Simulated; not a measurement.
# H4NPTe: what the fields show

Input

```
crystal:
  periodic: [false, false, false]
  atoms:
    - {symbol: N, position_ang: [-1.042355, 0.669579, -0.481511]}
    - {symbol: P, position_ang: [-0.525020, -0.027394, 0.971467]}
    - {symbol: Te, position_ang: [1.106685, -1.862475, 0.487174]}
    - {symbol: H, position_ang: [-1.859062, 0.231990, -0.881154]}
    - {symbol: H, position_ang: [-0.366523, 0.895398, -1.196481]}
    - {symbol: H, position_ang: [0.485224, 0.918664, 1.265866]}
    - {symbol: H, position_ang: [2.262251, -0.893962, -0.210860]}
basis:
  gaussian: {orbitals: def2-TZVPP}
hamiltonian: {xc: pbe0, dispersion: d4}
output: {orbitals: {seedname: orbitals}}
```

Run with:

```sh
dft run in.yaml --threads 2 --pin off --events-out ev --progress --plain --max-ram 4352MiB
```

Geometry: PBE0-D4/def2-TZVP; core potentials replace the inner electrons of Te.

These are results of RKS PBE0-D4/def2-TZVPP, not measurements.

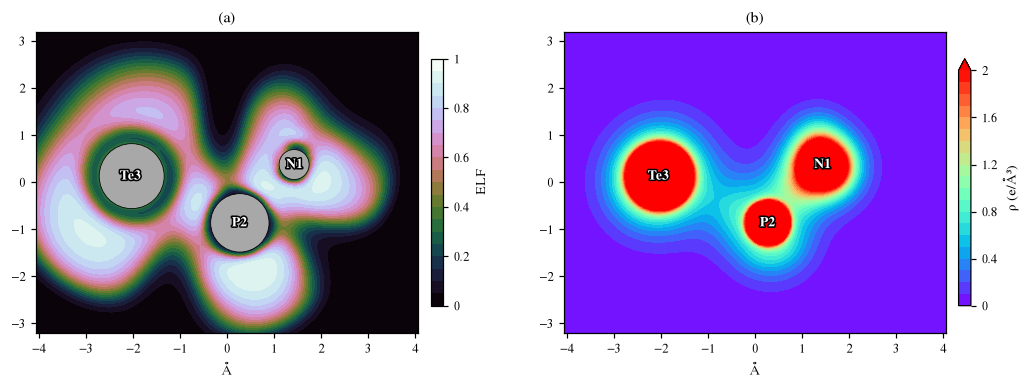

Figure 1. (a) electron localisation function; (b) electron density on the plane of atoms N1, P2 and Te3. Grey discs cover the atomic cores in the ELF map.

**What do the fields say about this system?**

The plane passes through N, P and Te nuclei.
P–N (1.69 Å): ρ is about 1.3 e/Å³ halfway; the ELF peaks at about 0.90 between the atoms (a polar covalent bond).
Te–P (2.50 Å): ρ is about 0.6 e/Å³ halfway; the ELF peaks at about 0.85 between the atoms (a shared electron pair).
The ELF also peaks beside P2, Te3 and N1, away from the bonds: lone-pair regions.

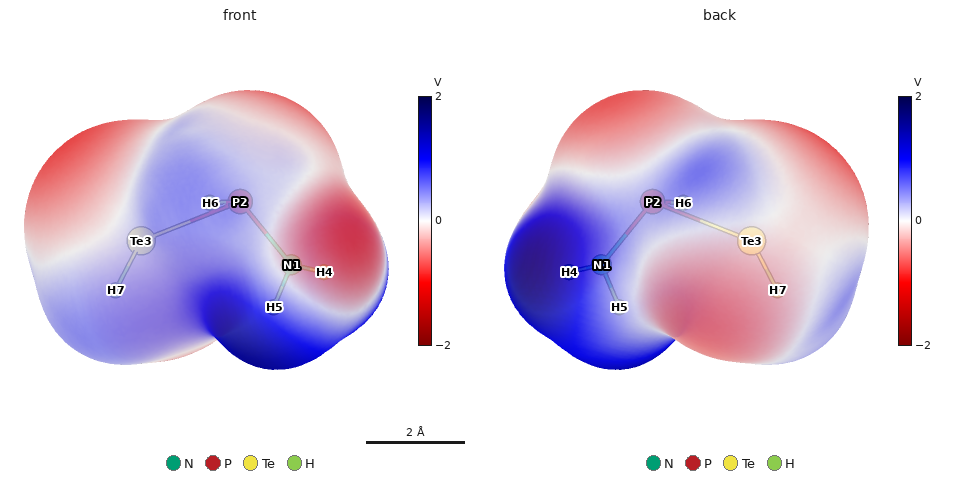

Figure 2. The molecular electrostatic potential painted on the density surface at 0.001 e/bohr³, seen from the front and from behind; red is negative and blue positive.

**Which sites attract a positive test charge, and which a negative one?**

A positive charge is drawn to the negative regions and a negative charge to the positive ones. The most negative region (about −0.8 V, or −18 kcal/mol for a unit charge) lies over N1, the most positive (about +1.6 V, or +37 kcal/mol for a unit charge) over H4 and H5.

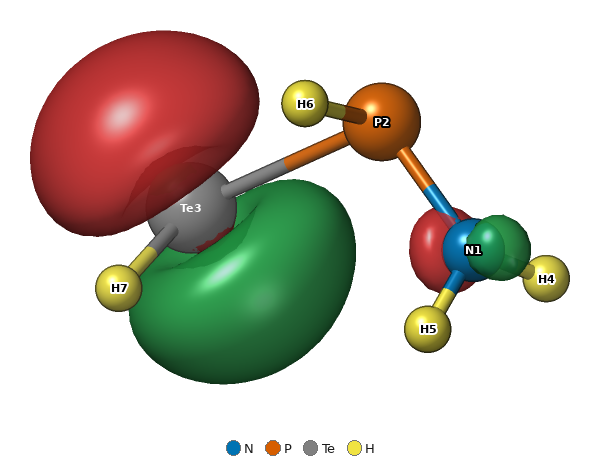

Figure 3. The HOMO at ±0.15 Å⁻³ᐟ² (green and red are the two phases), seen at a tilt.

**Describe this orbital and give its energy.**

It lies mainly on Te3 (about 85 %). Its energy is −6.35 eV.

Time and hardware: the PBE0-D4/def2-TZVPP single point behind this (7 atoms in its input) needed 2.8 s of wall time on 2 threads of Arm Neoverse V2. The host was shared, and the program was a development build.
